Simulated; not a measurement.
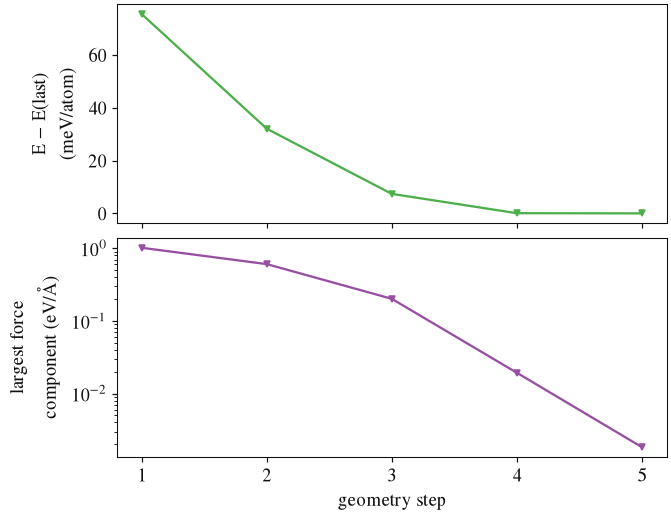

History of a geometry optimisation. The run: TiCl3 (4 atoms in the cell), by DFT PBE, scalar-relativistic, plane waves, PAW; cutoff 420 eV, 1×1×1 k-mesh, Gaussian smearing of 0.005 eV, collinear spins. Only the atoms move.

The optimisation met its thresholds at geometry 5, counting the start as the first. The energy fell by about 75 meV/atom from the first step to the last. The largest force component goes from about 1 eV/Å at the start to 1.8 × 10⁻³ eV/Å at the end.

Cost: the PBE relaxation behind this (4 atoms in its input) needed 85 s of wall time on one thread (processor not recorded). The program was a development build.
